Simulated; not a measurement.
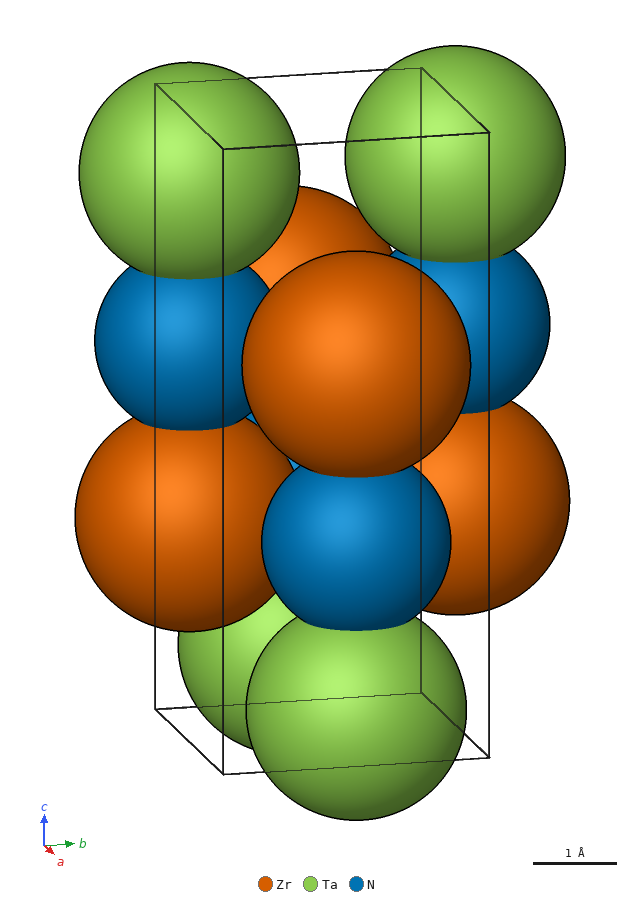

Structure drawing (space-filling), viewed slightly off an axis. The wireframe shows the conventional unit cell.

ZrTaN, space group P4/nmm (No. 129), a = 3.340 Å, b = 3.340 Å, c = 7.851 Å, α = 90.00°, β = 90.00°, γ = 90.00°. The cell started as a structure type filled with these elements by a generator (whether the compound takes this form wasn't checked). Earlier steps of the study, as a rule a relaxation of our own, may have changed the cell and positions, so they can lie some per cent off the listed ones. It was run through an electronic-structure code as a DFT input.

This one geometry was computed with an electronic-structure code (DFT, plane waves, PAW) at three levels of theory: r2SCAN, PBEsol and PBE.

Which level gives the highest pressure at this volume, and what does that say about its equilibrium volume?

Answer. Highest: PBE (0.0 GPa), which points to the largest equilibrium volume. Lowest, with the smallest volume: PBEsol (-6.6 GPa). Levels within 0.5 GPa of each other can't be told apart.

How does the band gap change with the level of theory?

Answer. All levels give a metal.

Collect the results in a table.

Answer.
| level | cutoff (eV) | k-mesh of the run's cell | gap (eV) | pressure (GPa) |
| --- | --- | --- | --- | --- |
| r2SCAN | 500 | 12×12×6 | metal | -2.0 |
| PBEsol | 420 | 12×12×6 | metal | -6.6 |
| PBE | 420 | 12×12×6 | metal | 0.0 |

Gaps are taken on the k-mesh, the band path or extra points of each run.

Wall times with 6 atoms in the input: PBEsol single point, 2.3 min; PBE single point, 2.7 min; r2SCAN single point, 4.6 min. They ran on one thread of Arm Neoverse V1. Launch command: `dft run input.yaml --threads 1 --pin off --max-ram 2560MiB --backend cpu --events-out ev --progress --plain --runs-dir out`. The times give a sense of scale, and aren't a controlled comparison. The hosts were shared, so the times are rough. The program was a development build.
